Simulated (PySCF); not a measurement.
# C6H11NOSi: what the fields show

```xyz
20

C     2.3765    0.4362    0.0798
C     1.1765   -0.5097    0.0259
O     1.3771   -1.6439    0.8507
C    -0.0823    0.1823    0.5266
Si   -0.8359    1.6585   -0.4339
C    -2.3369    0.5146   -0.1253
C    -1.4040   -0.6231    0.3678
C    -1.3137   -1.6551   -0.6245
N    -1.2732   -2.4573   -1.4402
H     3.2761   -0.0717   -0.2634
H     2.5381    0.7730    1.1014
H     2.1992    1.3002   -0.5551
H     1.0263   -0.8354   -1.0166
H     2.1211   -2.1543    0.5155
H     0.0730    0.3981    1.5865
H    -0.8094    2.9488    0.2508
H    -0.4252    1.7692   -1.8320
H    -2.9469    0.2291   -0.9802
H    -3.0120    0.8424    0.6627
H    -1.7298   -1.0916    1.3004
```

Geometry: GFN2-xTB.

These are results of PBE0/pcSseg-1, SCF density, gas phase, non-relativistic (PySCF), not measurements.

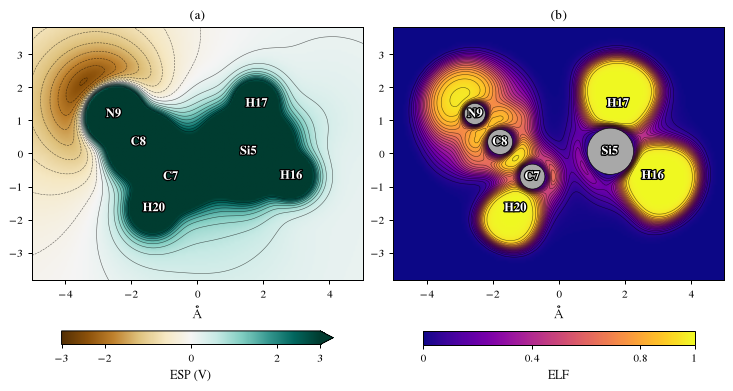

Figure 1. (a) electrostatic potential; (b) electron localisation function on the plane of atoms H16, Si5 and H17. Grey discs cover the atomic cores in the ELF map.

### Describe what can be read from this map.

The section cuts through Si, C, N and H sites. C–N (1.14 Å): the ELF peaks at about 0.85 between the atoms (a multiple bond). C–C (1.43 Å): the ELF peaks at about 0.95 between the atoms (a covalent bond). C–H (1.09 Å): the ELF climbs to about 1 towards the hydrogen, as it does in any bond to H (an ordinary covalent bond to hydrogen). The ELF also peaks beside N9, away from the bonds: lone-pair regions. In this plane, outside the dense part of the molecule, the potential is most negative (−2.4 V) near N9.

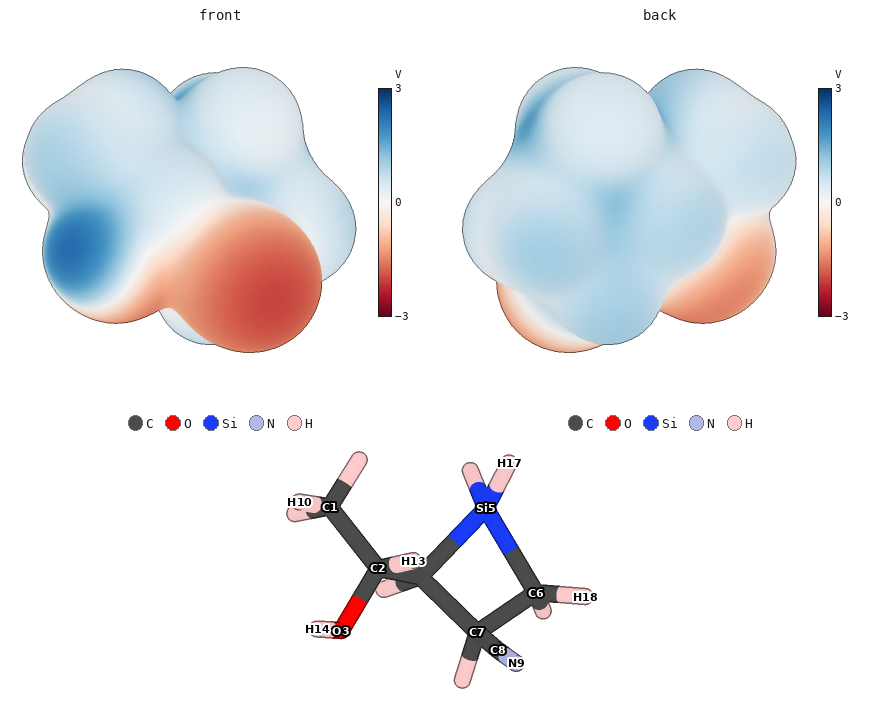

Figure 2. The electrostatic potential painted on the density surface at 0.002 e/bohr³, seen from the front and from behind; red is negative and blue positive. The bare structure is drawn below in the same view.

### Where is the surface potential most negative and most positive?

The most negative region (about −2.0 V) lies over N9, the most positive (about +2.2 V) over H14. N9 is a likely acceptor of a hydrogen bond.

### What dipole moment does the calculation give?

Its dipole moment is 3.80 D.

Timing: the PBE0/pcSseg-1 NMR shielding run behind this (20 atoms in its input) took 98 s of wall time on one thread of Arm Neoverse N1, with a peak memory of 1 GiB. The host was shared with other jobs, which can slow a run.
